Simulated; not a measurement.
## Electronic structure of C₂H₅NSi (SMILES C#C[SiH2]N) in real space

```yaml
atoms:
  - { symbol: C, position_ang: [0.0135, 0.6087, -2.3441] }
  - { symbol: C, position_ang: [0.2086, 0.4593, -1.1621] }
  - { symbol: Si, position_ang: [0.4882, 0.2177, 0.6366] }
  - { symbol: N, position_ang: [-0.5933, -0.8638, 1.4073] }
  - { symbol: H, position_ang: [-0.1566, 0.7425, -3.3879] }
  - { symbol: H, position_ang: [0.3464, 1.5467, 1.2769] }
  - { symbol: H, position_ang: [1.8624, -0.3153, 0.7911] }
  - { symbol: H, position_ang: [-0.5276, -1.8512, 1.2180] }
  - { symbol: H, position_ang: [-1.5532, -0.5911, 1.5471] }
```

Geometry: PBE0-D4/def2-TZVP.

These are results of RKS PBE0-D4/def2-TZVPP, not measurements.

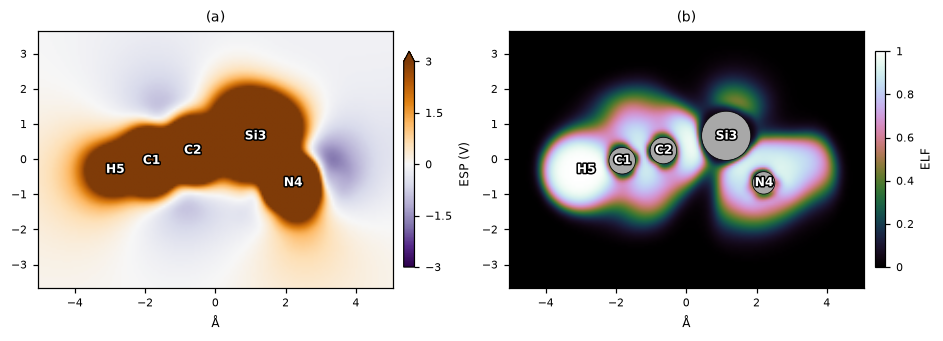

Figure 1. (a) electrostatic potential; (b) electron localisation function on the plane of atoms C2, Si3 and N4. Grey discs cover the atomic cores in the ELF map.

**What do the fields say about this system?**

The section cuts through C, Si, N and H sites.
C–C (1.21 Å): the ELF peaks at about 0.85 between the atoms: a multiple bond.
Si–N (1.71 Å): the ELF peaks at about 0.90 between the atoms, as expected for a shared but strongly polarised pair.
C–Si (1.84 Å): the ELF peaks at about 0.95 between the atoms; a shared electron pair.
C–H (1.07 Å): the ELF climbs to about 1 towards the hydrogen, as it does in any bond to H: an ordinary covalent bond to hydrogen.
The ELF also peaks beside N4, away from the bonds: lone-pair regions.
In this plane, outside the dense part of the molecule, the potential is most negative (−1.7 V) near N4.

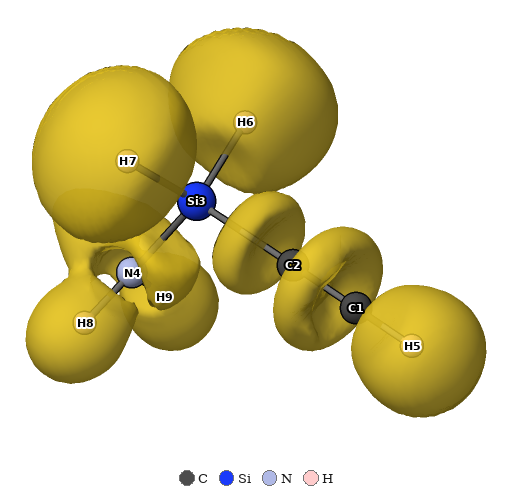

Figure 2. Isosurface of the ELF at 0.8 (yellow), seen at an oblique angle. Core shells and regions of very low density are left out.

**Describe the localisation domains.**

The surface consists of one region between bonded C–C atoms (shared pairs), one region between bonded C–Si atoms (shared pairs), three regions around hydrogen nuclei and one joined region spread over several atoms (H, N), in which their bonds and any lone pairs are merged.

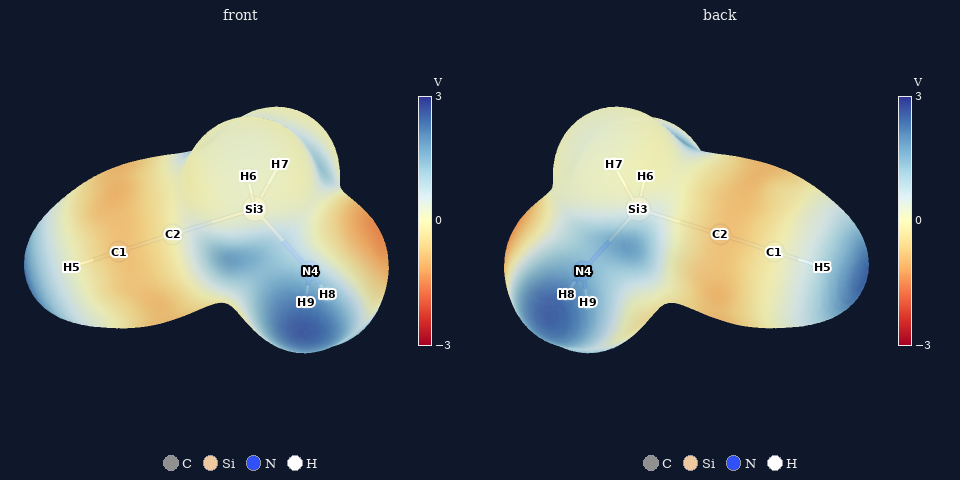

Figure 3. The electrostatic potential painted on the density surface at 0.004 e/bohr³, seen from the front and from behind; the colour scale runs from red (negative) to blue (positive).

**Which sites attract a positive test charge, and which a negative one?**

A positive charge is drawn to the negative regions and a negative charge to the positive ones. The most negative region (about −1.4 V) lies over N4, the most positive (about +2.6 V) over H8 and H9. N4 is a likely acceptor of a hydrogen bond.

The PBE0-D4/def2-TZVPP single point behind this (9 atoms in its input) needed 3.7 s (wall time) on 2 threads of Intel Xeon Platinum 8259CL. Launch command: `dft run in.yaml --threads 2 --pin off --events-out ev --progress --plain --max-ram 4352MiB`. The host was shared, so the time is rough. The program was a development build.
